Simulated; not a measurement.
**GeH$_{5}$SeF: molecular dynamics (part 1 of 3)**

The run: molecular dynamics of GeH$_{5}$SeF. Method and program: RKS B3LYP-D4/def2-SVP.

It belongs to a series of runs on one base structure; here: dynamics from the highest image of the converged band.

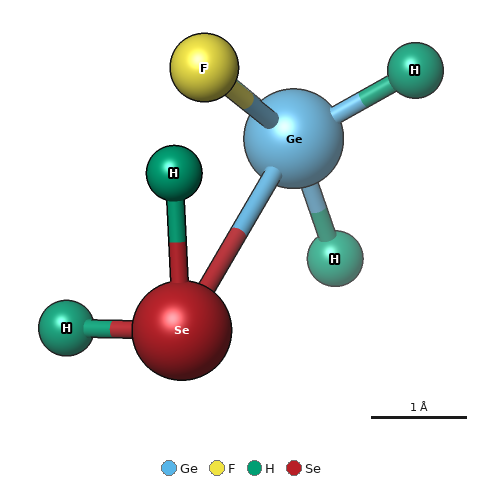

*The starting structure (ball-and-stick view, seen at a tilt). Sticks mark near contacts.*

Input file:
```yaml
crystal:
  periodic: [false, false, false]
  atoms:
    - { symbol: Ge, position_ang: [-0.476902, 0.074873, -0.853409] }
    - { symbol: F, position_ang: [-0.258524, -1.490012, 0.385552] }
    - { symbol: H, position_ang: [-0.373213, 1.608221, -1.047101] }
    - { symbol: H, position_ang: [-1.956966, -0.302937, -1.023529] }
    - { symbol: H, position_ang: [0.519173, -0.576926, -1.825946] }
    - { symbol: H, position_ang: [0.147128, -0.782911, 1.301443] }
    - { symbol: Se, position_ang: [0.510075, 0.782283, 1.790994] }
    - { symbol: H, position_ang: [1.88923, 0.68741, 1.271996] }
basis:
  gaussian: { orbitals: def2-SVP }
hamiltonian:
  xc: b3lyp
  dispersion: d4
md:
  timestep: 0.5
  n_steps: 200
  ensemble: nve
  temperature: 100.0
  initial_velocities: maxwell_boltzmann
  seed: 7936
```

Run on 2 threads of AMD EPYC (Zen 4), 16 GiB of memory available, shared host.

Run as:
```bash
dft run input.yaml --threads 2 --pin off --max-ram 3072MiB --backend cpu --events-out ev --progress --plain --runs-dir out
```

Output:
```
Engine: dft, x86_64-unknown-linux-gnu
Functional definition: B3LYP
  parameter a0 = 0.2
  parameter ax = 0.72
  parameter ac = 0.81
  exchange = (1 - a0 - ax)*slater_x + ax*b88_x + a0*exact_x
  correlation = (1 - ac)*vwn_rpa_c + ac*lyp_c
1088 factors; integrals over basis functions are off by at most 3.3e-4 eV
mean field evaluation 1: about -124648.6888 eV, gradient 3.4e1 eV
mean field evaluation 2: about -124644.7901 eV, gradient 6.1e1 eV
mean field evaluation 4: about -124650.3692 eV, gradient 2.9e0 eV
mean field evaluation 8: about -124650.3926 eV, gradient 1.1e-1 eV
mean field -124650.39261453 eV, -4580.8174375131 hartree, gradient 4.4e-5 eV, S^2 0.000000; 0 other end points of the search recorded, 0 dependent functions left out
the calculation of the forces begins
reference -124650.39284822 eV, -4580.8174461010 hartree; 40, 40 occupied and 63, 63 virtual orbitals, 1088 factors
md step     0: t =     0.00 fs  T =   100.0 K  F+E_penalty+E_count = -124650.63379660 eV  E_kin = 0.077556 eV  conserved = -124650.55624060 eV  (25 SCF iters)
these checks for a lower state are left out or cut short: starts, cluster_reference, orbital_swaps, neighbouring_geometries, increment
1088 factors; integrals over basis functions are off by at most 3.3e-4 eV
mean field evaluation 16: about -124650.3829 eV, gradient 6.1e-1 eV
mean field -124650.39134260 eV, -4580.8173907706 hartree, gradient 6.4e-5 eV, S^2 0.000000; 0 other end points of the search recorded, 0 dependent functions left out
the calculation of the forces begins
reference -124650.39157627 eV, -4580.8173993578 hartree; 40, 40 occupied and 63, 63 virtual orbitals, 1088 factors
md step     1: t =     0.50 fs  T =    98.4 K  F+E_penalty+E_count = -124650.63252468 eV  E_kin = 0.076292 eV  conserved = -124650.55623307 eV  (26 SCF iters)
[... from here on the SCF iterations and repeated set-up lines of each step are left out, up to the last step ...]
md step     2: t =     1.00 fs  T =    94.1 K  F+E_penalty+E_count = -124650.62918529 eV  E_kin = 0.072982 eV  conserved = -124650.55620336 eV  (26 SCF iters)
md step     3: t =     1.50 fs  T =    87.8 K  F+E_penalty+E_count = -124650.62426164 eV  E_kin = 0.068106 eV  conserved = -124650.55615607 eV  (26 SCF iters)
md step     4: t =     2.00 fs  T =    80.5 K  F+E_penalty+E_count = -124650.61850895 eV  E_kin = 0.062408 eV  conserved = -124650.55610051 eV  (26 SCF iters)
md step     5: t =     2.50 fs  T =    73.2 K  F+E_penalty+E_count = -124650.61280621 eV  E_kin = 0.056757 eV  conserved = -124650.55604935 eV  (24 SCF iters)
md step     6: t =     3.00 fs  T =    67.0 K  F+E_penalty+E_count = -124650.60796151 eV  E_kin = 0.051947 eV  conserved = -124650.55601432 eV  (23 SCF iters)
md step     7: t =     3.50 fs  T =    62.6 K  F+E_penalty+E_count = -124650.60452624 eV  E_kin = 0.048523 eV  conserved = -124650.55600356 eV  (23 SCF iters)
md step     8: t =     4.00 fs  T =    60.2 K  F+E_penalty+E_count = -124650.60267129 eV  E_kin = 0.046653 eV  conserved = -124650.55601831 eV  (23 SCF iters)
md step     9: t =     4.50 fs  T =    59.5 K  F+E_penalty+E_count = -124650.60216769 eV  E_kin = 0.046115 eV  conserved = -124650.55605278 eV  (23 SCF iters)
md step    10: t =     5.00 fs  T =    59.8 K  F+E_penalty+E_count = -124650.60247531 eV  E_kin = 0.046379 eV  conserved = -124650.55609638 eV  (23 SCF iters)
md step    11: t =     5.50 fs  T =    60.3 K  F+E_penalty+E_count = -124650.60290695 eV  E_kin = 0.046770 eV  conserved = -124650.55613700 eV  (24 SCF iters)
md step    12: t =     6.00 fs  T =    60.2 K  F+E_penalty+E_count = -124650.60281511 eV  E_kin = 0.046650 eV  conserved = -124650.55616508 eV  (26 SCF iters)
md step    13: t =     6.50 fs  T =    58.8 K  F+E_penalty+E_count = -124650.60174566 eV  E_kin = 0.045571 eV  conserved = -124650.55617502 eV  (26 SCF iters)
md step    14: t =     7.00 fs  T =    55.9 K  F+E_penalty+E_count = -124650.59952706 eV  E_kin = 0.043361 eV  conserved = -124650.55616621 eV  (26 SCF iters)
md step    15: t =     7.50 fs  T =    51.8 K  F+E_penalty+E_count = -124650.59628427 eV  E_kin = 0.040143 eV  conserved = -124650.55614171 eV  (24 SCF iters)
md step    16: t =     8.00 fs  T =    46.8 K  F+E_penalty+E_count = -124650.59239153 eV  E_kin = 0.036284 eV  conserved = -124650.55610737 eV  (23 SCF iters)
md step    17: t =     8.50 fs  T =    41.7 K  F+E_penalty+E_count = -124650.58838452 eV  E_kin = 0.032315 eV  conserved = -124650.55606967 eV  (23 SCF iters)
md step    18: t =     9.00 fs  T =    37.2 K  F+E_penalty+E_count = -124650.58485746 eV  E_kin = 0.028823 eV  conserved = -124650.55603484 eV  (24 SCF iters)
md step    19: t =     9.50 fs  T =    34.0 K  F+E_penalty+E_count = -124650.58236261 eV  E_kin = 0.026354 eV  conserved = -124650.55600811 eV  (24 SCF iters)
md step    20: t =    10.00 fs  T =    32.7 K  F+E_penalty+E_count = -124650.58132495 eV  E_kin = 0.025332 eV  conserved = -124650.55599340 eV  (26 SCF iters)
md step    21: t =    10.50 fs  T =    33.5 K  F+E_penalty+E_count = -124650.58197854 eV  E_kin = 0.025986 eV  conserved = -124650.55599301 eV  (23 SCF iters)
md step    22: t =    11.00 fs  T =    36.5 K  F+E_penalty+E_count = -124650.58432902 eV  E_kin = 0.028322 eV  conserved = -124650.55600748 eV  (24 SCF iters)
md step    23: t =    11.50 fs  T =    41.4 K  F+E_penalty+E_count = -124650.58814492 eV  E_kin = 0.032109 eV  conserved = -124650.55603553 eV  (24 SCF iters)
md step    24: t =    12.00 fs  T =    47.6 K  F+E_penalty+E_count = -124650.59297965 eV  E_kin = 0.036906 eV  conserved = -124650.55607380 eV  (24 SCF iters)
md step    25: t =    12.50 fs  T =    54.3 K  F+E_penalty+E_count = -124650.59822607 eV  E_kin = 0.042109 eV  conserved = -124650.55611709 eV  (24 SCF iters)
md step    26: t =    13.00 fs  T =    60.7 K  F+E_penalty+E_count = -124650.60320118 eV  E_kin = 0.047043 eV  conserved = -124650.55615865 eV  (24 SCF iters)
md step    27: t =    13.50 fs  T =    65.8 K  F+E_penalty+E_count = -124650.60725424 eV  E_kin = 0.051063 eV  conserved = -124650.55619093 eV  (24 SCF iters)
md step    28: t =    14.00 fs  T =    69.2 K  F+E_penalty+E_count = -124650.60988447 eV  E_kin = 0.053677 eV  conserved = -124650.55620736 eV  (26 SCF iters)
md step    29: t =    14.50 fs  T =    70.5 K  F+E_penalty+E_count = -124650.61084460 eV  E_kin = 0.054641 eV  conserved = -124650.55620363 eV  (26 SCF iters)
md step    30: t =    15.00 fs  T =    69.7 K  F+E_penalty+E_count = -124650.61020495 eV  E_kin = 0.054025 eV  conserved = -124650.55617968 eV  (26 SCF iters)
md step    31: t =    15.50 fs  T =    67.3 K  F+E_penalty+E_count = -124650.60835131 eV  E_kin = 0.052211 eV  conserved = -124650.55614038 eV  (24 SCF iters)
md step    32: t =    16.00 fs  T =    64.2 K  F+E_penalty+E_count = -124650.60590532 eV  E_kin = 0.049810 eV  conserved = -124650.55609525 eV  (23 SCF iters)
md step    33: t =    16.50 fs  T =    61.3 K  F+E_penalty+E_count = -124650.60357590 eV  E_kin = 0.047520 eV  conserved = -124650.55605595 eV  (23 SCF iters)
md step    34: t =    17.00 fs  T =    59.2 K  F+E_penalty+E_count = -124650.60197827 eV  E_kin = 0.045945 eV  conserved = -124650.55603285 eV  (23 SCF iters)
md step    35: t =    17.50 fs  T =    58.6 K  F+E_penalty+E_count = -124650.60147357 eV  E_kin = 0.045442 eV  conserved = -124650.55603178 eV  (23 SCF iters)
md step    36: t =    18.00 fs  T =    59.3 K  F+E_penalty+E_count = -124650.60208055 eV  E_kin = 0.046029 eV  conserved = -124650.55605196 eV  (23 SCF iters)
md step    37: t =    18.50 fs  T =    61.1 K  F+E_penalty+E_count = -124650.60348792 eV  E_kin = 0.047402 eV  conserved = -124650.55608617 eV  (23 SCF iters)
md step    38: t =    19.00 fs  T =    63.2 K  F+E_penalty+E_count = -124650.60516146 eV  E_kin = 0.049038 eV  conserved = -124650.55612393 eV  (23 SCF iters)
md step    39: t =    19.50 fs  T =    64.9 K  F+E_penalty+E_count = -124650.60650498 eV  E_kin = 0.050350 eV  conserved = -124650.55615487 eV  (24 SCF iters)
md step    40: t =    20.00 fs  T =    65.6 K  F+E_penalty+E_count = -124650.60702296 eV  E_kin = 0.050852 eV  conserved = -124650.55617142 eV  (26 SCF iters)
md step    41: t =    20.50 fs  T =    64.8 K  F+E_penalty+E_count = -124650.60644012 eV  E_kin = 0.050270 eV  conserved = -124650.55617050 eV  (26 SCF iters)
md step    42: t =    21.00 fs  T =    62.7 K  F+E_penalty+E_count = -124650.60475362 eV  E_kin = 0.048600 eV  conserved = -124650.55615332 eV  (26 SCF iters)
md step    43: t =    21.50 fs  T =    59.4 K  F+E_penalty+E_count = -124650.60221785 eV  E_kin = 0.046094 eV  conserved = -124650.55612344 eV  (24 SCF iters)
md step    44: t =    22.00 fs  T =    55.7 K  F+E_penalty+E_count = -124650.59928268 eV  E_kin = 0.043195 eV  conserved = -124650.55608795 eV  (24 SCF iters)
md step    45: t =    22.50 fs  T =    52.2 K  F+E_penalty+E_count = -124650.59649911 eV  E_kin = 0.040447 eV  conserved = -124650.55605225 eV  (24 SCF iters)
md step    46: t =    23.00 fs  T =    49.5 K  F+E_penalty+E_count = -124650.59442638 eV  E_kin = 0.038405 eV  conserved = -124650.55602160 eV  (24 SCF iters)
md step    47: t =    23.50 fs  T =    48.4 K  F+E_penalty+E_count = -124650.59354701 eV  E_kin = 0.037547 eV  conserved = -124650.55599979 eV  (24 SCF iters)
md step    48: t =    24.00 fs  T =    49.3 K  F+E_penalty+E_count = -124650.59420339 eV  E_kin = 0.038214 eV  conserved = -124650.55598971 eV  (24 SCF iters)
md step    49: t =    24.50 fs  T =    52.3 K  F+E_penalty+E_count = -124650.59655589 eV  E_kin = 0.040564 eV  conserved = -124650.55599195 eV  (24 SCF iters)
md step    50: t =    25.00 fs  T =    57.5 K  F+E_penalty+E_count = -124650.60056818 eV  E_kin = 0.044562 eV  conserved = -124650.55600622 eV  (24 SCF iters)
md step    51: t =    25.50 fs  T =    64.4 K  F+E_penalty+E_count = -124650.60601451 eV  E_kin = 0.049984 eV  conserved = -124650.55603055 eV  (26 SCF iters)
md step    52: t =    26.00 fs  T =    72.8 K  F+E_penalty+E_count = -124650.61251157 eV  E_kin = 0.056450 eV  conserved = -124650.55606156 eV  (26 SCF iters)
md step    53: t =    26.50 fs  T =    81.8 K  F+E_penalty+E_count = -124650.61957314 eV  E_kin = 0.063478 eV  conserved = -124650.55609501 eV  (26 SCF iters)
md step    54: t =    27.00 fs  T =    91.0 K  F+E_penalty+E_count = -124650.62668324 eV  E_kin = 0.070558 eV  conserved = -124650.55612543 eV  (26 SCF iters)
md step    55: t =    27.50 fs  T =    99.6 K  F+E_penalty+E_count = -124650.63338333 eV  E_kin = 0.077236 eV  conserved = -124650.55614728 eV  (26 SCF iters)
md step    56: t =    28.00 fs  T =   107.3 K  F+E_penalty+E_count = -124650.63935919 eV  E_kin = 0.083203 eV  conserved = -124650.55615613 eV  (26 SCF iters)
md step    57: t =    28.50 fs  T =   113.9 K  F+E_penalty+E_count = -124650.64450918 eV  E_kin = 0.088359 eV  conserved = -124650.55615006 eV  (26 SCF iters)
md step    58: t =    29.00 fs  T =   119.7 K  F+E_penalty+E_count = -124650.64897194 eV  E_kin = 0.092841 eV  conserved = -124650.55613077 eV  (26 SCF iters)
md step    59: t =    29.50 fs  T =   125.1 K  F+E_penalty+E_count = -124650.65309606 eV  E_kin = 0.096992 eV  conserved = -124650.55610365 eV  (26 SCF iters)
md step    60: t =    30.00 fs  T =   130.6 K  F+E_penalty+E_count = -124650.65734986 eV  E_kin = 0.101272 eV  conserved = -124650.55607816 eV  (26 SCF iters)
md step    61: t =    30.50 fs  T =   136.8 K  F+E_penalty+E_count = -124650.66218486 eV  E_kin = 0.106122 eV  conserved = -124650.55606237 eV  (26 SCF iters)
md step    62: t =    31.00 fs  T =   144.2 K  F+E_penalty+E_count = -124650.66790309 eV  E_kin = 0.111841 eV  conserved = -124650.55606175 eV  (26 SCF iters)
md step    63: t =    31.50 fs  T =   152.8 K  F+E_penalty+E_count = -124650.67457035 eV  E_kin = 0.118494 eV  conserved = -124650.55607618 eV  (26 SCF iters)
md step    64: t =    32.00 fs  T =   162.4 K  F+E_penalty+E_count = -124650.68201507 eV  E_kin = 0.125915 eV  conserved = -124650.55609980 eV  (26 SCF iters)
md step    65: t =    32.50 fs  T =   172.5 K  F+E_penalty+E_count = -124650.68991265 eV  E_kin = 0.133789 eV  conserved = -124650.55612389 eV  (26 SCF iters)
md step    66: t =    33.00 fs  T =   182.8 K  F+E_penalty+E_count = -124650.69791493 eV  E_kin = 0.141774 eV  conserved = -124650.55614089 eV  (26 SCF iters)
md step    67: t =    33.50 fs  T =   192.9 K  F+E_penalty+E_count = -124650.70576293 eV  E_kin = 0.149615 eV  conserved = -124650.55614794 eV  (26 SCF iters)
md step    68: t =    34.00 fs  T =   202.7 K  F+E_penalty+E_count = -124650.71333265 eV  E_kin = 0.157185 eV  conserved = -124650.55614781 eV  (26 SCF iters)
md step    69: t =    34.50 fs  T =   212.1 K  F+E_penalty+E_count = -124650.72060379 eV  E_kin = 0.164458 eV  conserved = -124650.55614547 eV  (26 SCF iters)
md step    70: t =    35.00 fs  T =   221.1 K  F+E_penalty+E_count = -124650.72759087 eV  E_kin = 0.171446 eV  conserved = -124650.55614521 eV  (26 SCF iters)
md step    71: t =    35.50 fs  T =   229.7 K  F+E_penalty+E_count = -124650.73428780 eV  E_kin = 0.178141 eV  conserved = -124650.55614661 eV  (26 SCF iters)
md step    72: t =    36.00 fs  T =   237.9 K  F+E_penalty+E_count = -124650.74066837 eV  E_kin = 0.184522 eV  conserved = -124650.55614665 eV  (26 SCF iters)
md step    73: t =    36.50 fs  T =   245.7 K  F+E_penalty+E_count = -124650.74673310 eV  E_kin = 0.190592 eV  conserved = -124650.55614122 eV  (26 SCF iters)
md step    74: t =    37.00 fs  T =   253.3 K  F+E_penalty+E_count = -124650.75257020 eV  E_kin = 0.196442 eV  conserved = -124650.55612800 eV  (26 SCF iters)
md step    75: t =    37.50 fs  T =   260.8 K  F+E_penalty+E_count = -124650.75838902 eV  E_kin = 0.202281 eV  conserved = -124650.55610794 eV  (26 SCF iters)
md step    76: t =    38.00 fs  T =   268.7 K  F+E_penalty+E_count = -124650.76450424 eV  E_kin = 0.208419 eV  conserved = -124650.55608488 eV  (26 SCF iters)
md step    77: t =    38.50 fs  T =   277.5 K  F+E_penalty+E_count = -124650.77127586 eV  E_kin = 0.215212 eV  conserved = -124650.55606418 eV  (26 SCF iters)
md step    78: t =    39.00 fs  T =   287.5 K  F+E_penalty+E_count = -124650.77902648 eV  E_kin = 0.222975 eV  conserved = -124650.55605104 eV  (24 SCF iters)
md step    79: t =    39.50 fs  T =   299.0 K  F+E_penalty+E_count = -124650.78796133 eV  E_kin = 0.231913 eV  conserved = -124650.55604881 eV  (24 SCF iters)
md step    80: t =    40.00 fs  T =   312.1 K  F+E_penalty+E_count = -124650.79811257 eV  E_kin = 0.242053 eV  conserved = -124650.55605914 eV  (26 SCF iters)
md step    81: t =    40.50 fs  T =   326.5 K  F+E_penalty+E_count = -124650.80931596 eV  E_kin = 0.253234 eV  conserved = -124650.55608166 eV  (26 SCF iters)
md step    82: t =    41.00 fs  T =   341.8 K  F+E_penalty+E_count = -124650.82122247 eV  E_kin = 0.265109 eV  conserved = -124650.55611359 eV  (26 SCF iters)
md step    83: t =    41.50 fs  T =   357.4 K  F+E_penalty+E_count = -124650.83334346 eV  E_kin = 0.277193 eV  conserved = -124650.55615040 eV  (26 SCF iters)
md step    84: t =    42.00 fs  T =   372.6 K  F+E_penalty+E_count = -124650.84512379 eV  E_kin = 0.288937 eV  conserved = -124650.55618685 eV  (27 SCF iters, 3 dispersion substeps)
md step    85: t =    42.50 fs  T =   386.6 K  F+E_penalty+E_count = -124650.85603702 eV  E_kin = 0.299822 eV  conserved = -124650.55621497 eV  (26 SCF iters, 3 dispersion substeps)
md step    86: t =    43.00 fs  T =   399.0 K  F+E_penalty+E_count = -124650.86570874 eV  E_kin = 0.309483 eV  conserved = -124650.55622594 eV  (26 SCF iters, 3 dispersion substeps)
md step    87: t =    43.50 fs  T =   409.8 K  F+E_penalty+E_count = -124650.87405787 eV  E_kin = 0.317848 eV  conserved = -124650.55621007 eV  (26 SCF iters, 3 dispersion substeps)
md step    88: t =    44.00 fs  T =   419.4 K  F+E_penalty+E_count = -124650.88143890 eV  E_kin = 0.325278 eV  conserved = -124650.55616095 eV  (26 SCF iters, 3 dispersion substeps)
md step    89: t =    44.50 fs  T =   428.9 K  F+E_penalty+E_count = -124650.88872361 eV  E_kin = 0.332641 eV  conserved = -124650.55608242 eV  (26 SCF iters, 3 dispersion substeps)
md step    90: t =    45.00 fs  T =   440.0 K  F+E_penalty+E_count = -124650.89722120 eV  E_kin = 0.341227 eV  conserved = -124650.55599407 eV  (26 SCF iters, 3 dispersion substeps)
md step    91: t =    45.50 fs  T =   454.4 K  F+E_penalty+E_count = -124650.90835203 eV  E_kin = 0.352421 eV  conserved = -124650.55593106 eV  (26 SCF iters, 3 dispersion substeps)
md step    92: t =    46.00 fs  T =   473.4 K  F+E_penalty+E_count = -124650.92310147 eV  E_kin = 0.367172 eV  conserved = -124650.55592967 eV  (24 SCF iters, 3 dispersion substeps)
md step    93: t =    46.50 fs  T =   497.0 K  F+E_penalty+E_count = -124650.94147659 eV  E_kin = 0.385472 eV  conserved = -124650.55600454 eV  (26 SCF iters, 3 dispersion substeps)
```

Time and hardware: the B3LYP-D4/def2-SVP dynamics run behind this (8 atoms in its input) took 5.3 min (wall time) on 2 threads of AMD EPYC 9R14 (Zen 4). The machine was shared, and the program was a development build.
